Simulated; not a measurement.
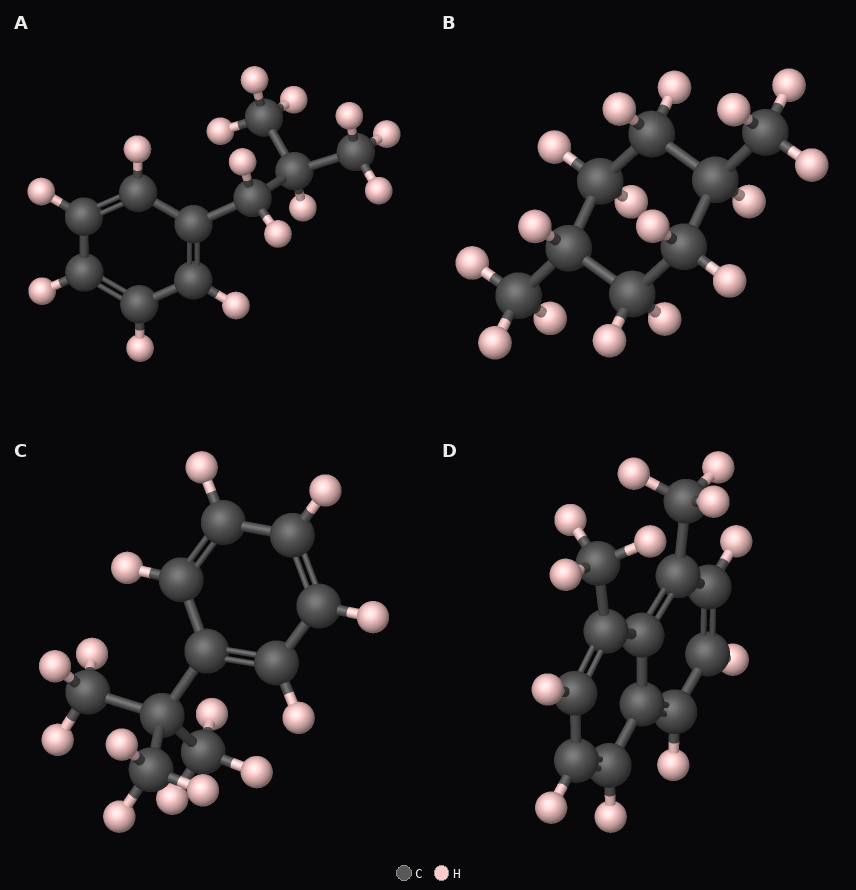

Source: calculation with the program.

Match each picture to its SMILES.
(1) CC(C)Cc1ccccc1
(2) CC(C)(C)c1ccccc1
(3) C[C@H]1CC[C@H](C)CC1
(4) Cc1cccc2cccc(C)c12

A is (1), B is (3), C is (2), D is (4).

Time and hardware: 4 timed runs behind this needed 8 to 20 s of wall time each, on one NVIDIA H100 GPU, with 4 threads of AMD EPYC 7R13. Shared hosts and GPUs; development build.
